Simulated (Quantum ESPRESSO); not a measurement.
# Band gap under strain: black arsenene monolayer

Runs of a black arsenene monolayer, by PBE in Quantum ESPRESSO; each point is a run of its own.

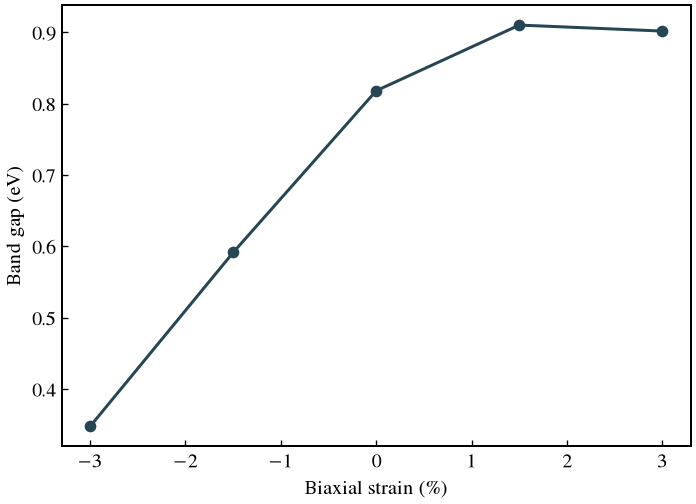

The gap is 0.82 eV in the starting cell, from which the strain counts, 0.35 eV at −3 % and 0.90 eV at +3 %. It is widest at 1.5 %. The gaps are taken between the mesh's k-points, so a finer mesh can make them a little smaller.

| Biaxial strain (%) | Band gap (eV) |
| --- | --- |
| −3 | 0.348 |
| −1.5 | 0.591 |
| 0 | 0.818 |
| 1.5 | 0.910 |
| 3 | 0.902 |

Values given without a source come from calculations.

Cost of the run (Quantum ESPRESSO, whole script of 5 runs, PBE, As, k-mesh 8×12×1, cutoff 40 Ry): 7.5 min of wall time on 4 MPI ranks of Arm Neoverse N1, shared host.

[This study's Quantum ESPRESSO runs used version 7.5.]
